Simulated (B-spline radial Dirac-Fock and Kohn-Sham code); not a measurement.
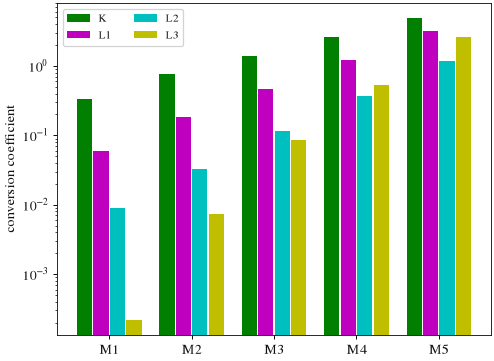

Internal conversion coefficients by shell for magnetic multipoles at a transition energy of 500 keV (K and L shells). Species: californium (Z = 98). Method: a Dirac–Hartree–Slater potential of the neutral atom, no hole, surface-current nucleus (computed with a B-spline radial code).

**What are the L1 : L2 : L3 ratios for M1?**

273 : 40.6 : 1.

**Which of the shells shown converts most for M1?**

K, with α = 0.332 out of 0.402 for those shown.

**How does the sum of the shells shown change with multipole order?**

From 0.402 for M1 to 11.8 for M5.
